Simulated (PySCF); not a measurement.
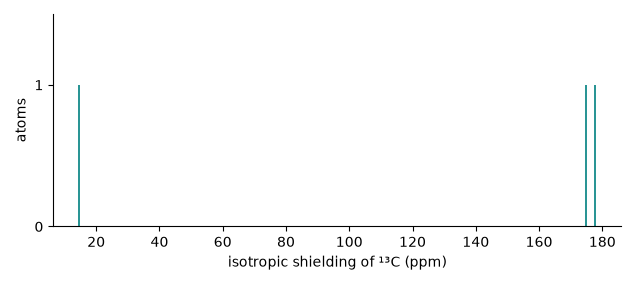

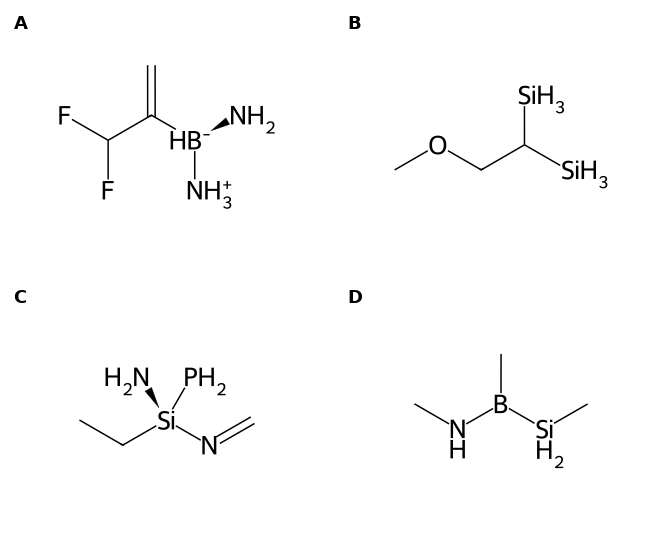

The sticks are computed shieldings of one of the molecules, for one fixed geometry (GFN2-xTB) with near-equal lines merged to their mean. Low shielding means a high chemical shift. Method: GIAO PBE0/pcSseg-1 NMR shielding, non-relativistic, gas phase (PySCF 2.14.0).

> Which molecule gives this pattern?

C, `C=N[Si@@](N)(P)CC`. Its 3 C atoms give lines at 14.6, 174.8, 177.8 ppm.

The geometry is semi-empirical. Around B, P, Si such bond lengths and angles can be off by a tenth of an ångström or more and by several degrees, and values that hang on the shape move with them.

Run times: 4 timed runs behind this (PBE0/pcSseg-1 NMR shielding; inputs of 17 to 18 atoms) took 27 to 34 s of wall time each, on one thread of Arm Neoverse V1. The hosts were shared, so the times are rough.
